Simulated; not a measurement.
## Run report: C4H8Cl2, single-point calculation

- system: C4H8Cl2 (1,3-dichlorobutane), SMILES CC(Cl)CCCl
- method: MP2/cc-pVDZ, RHF

The geometry comes from this level: PBE0-D4/def2-TZVP.

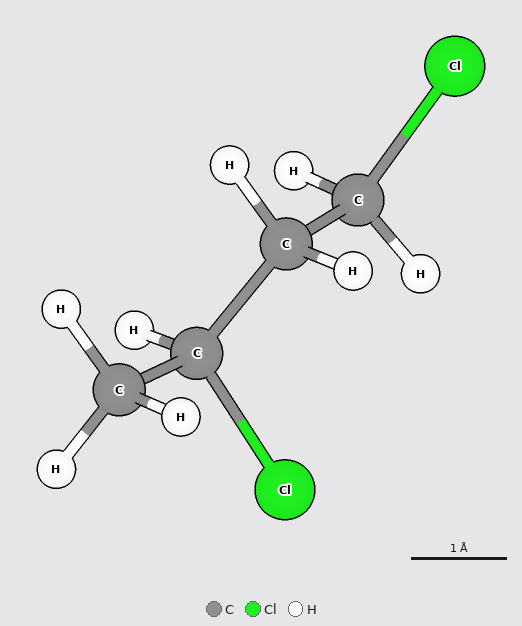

Figure 1. The input geometry (ball-and-stick view, seen at a tilt). Bond lengths as drawn: C–C 1.51 to 1.52 Å, C–Cl 1.78 to 1.80 Å and C–H 1.09 to 1.10 Å.

The input
```yaml
crystal:
  periodic: [false, false, false]
  atoms:
    - {symbol: C, position_ang: [-1.529330, -1.176860, 0.422130]}
    - {symbol: C, position_ang: [-0.137120, -0.785670, -0.013280]}
    - {symbol: Cl, position_ang: [1.066730, -1.602670, 1.052790]}
    - {symbol: C, position_ang: [0.080710, 0.714560, 0.011370]}
    - {symbol: C, position_ang: [1.434540, 1.132060, -0.512970]}
    - {symbol: Cl, position_ang: [1.584970, 2.908190, -0.536870]}
    - {symbol: H, position_ang: [-1.655030, -2.259560, 0.404890]}
    - {symbol: H, position_ang: [-1.730270, -0.821420, 1.434630]}
    - {symbol: H, position_ang: [-2.264510, -0.730790, -0.253530]}
    - {symbol: H, position_ang: [0.072710, -1.179830, -1.010180]}
    - {symbol: H, position_ang: [-0.699670, 1.173080, -0.605180]}
    - {symbol: H, position_ang: [-0.054160, 1.086840, 1.030550]}
    - {symbol: H, position_ang: [2.240040, 0.752320, 0.112230]}
    - {symbol: H, position_ang: [1.590410, 0.789740, -1.536590]}
basis:
  gaussian:
    orbitals: cc-pVDZ
    fitting: {mean_field: def2-universal-jkfit, correlation: def2-SVP-rifit.json}
correlation:
  method: mp2
```

Run on 1 thread of Arm Neoverse V1, 24 GiB of memory available, shared host.

Run as:
```bash
dft run in.yaml --threads 1 --pin off --max-ram 3480MiB --events-out events.jsonl --progress --plain --runs-dir runs
```

Log
```
Functional definition: HF
  name "HF"
  exchange = exact_x
  correlation = 0
700 factors; integrals over basis functions are off by at most 2.4e-1 eV
428 factors; integrals over basis functions are off by at most 1.3e1 eV
mean field evaluation 1: about -29254.0803 eV, gradient 2.7e1 eV
mean field evaluation 2: about -29256.3215 eV, gradient 8.4e0 eV
mean field evaluation 4: about -29256.5492 eV, gradient 4.1e-1 eV
mean field -29256.54976407 eV, -1075.1583730278 hartree, gradient 7.1e-7 eV, S^2 0.000000; 0 other end points of the search recorded, 0 dependent functions left out
14 core orbitals not correlated: weight in the atoms' cores, before any rotation towards them, 1.000 or more for the frozen orbitals, at most 0.000 for the correlated occupied ones
reference -29256.54976407 eV, -1075.1583730278 hartree; 19, 19 occupied and 99, 99 virtual orbitals, 428 factors
second order -22.97407333 eV of doubles, -0.00000000 eV of singles
Total energy: -29279.52383739 eV, -1076.0026546501 hartree
```

Summary

```json
{"quantity": "outcome", "value": "converged"}
{"quantity": "total energy", "value": "−1076.002655 hartree"}
{"quantity": "SCF energy", "value": "−1075.158373 hartree"}
{"quantity": "MP2 energy", "value": "−1076.002655 hartree"}
{"quantity": "correlation energy", "value": "−0.844282 hartree"}
{"quantity": "basis functions", "value": "132"}
{"quantity": "SCF solution under orbital rotations", "value": "stable"}
{"quantity": "wall time", "value": "4.2 s"}
{"quantity": "peak memory", "value": "0.22 GiB"}
```
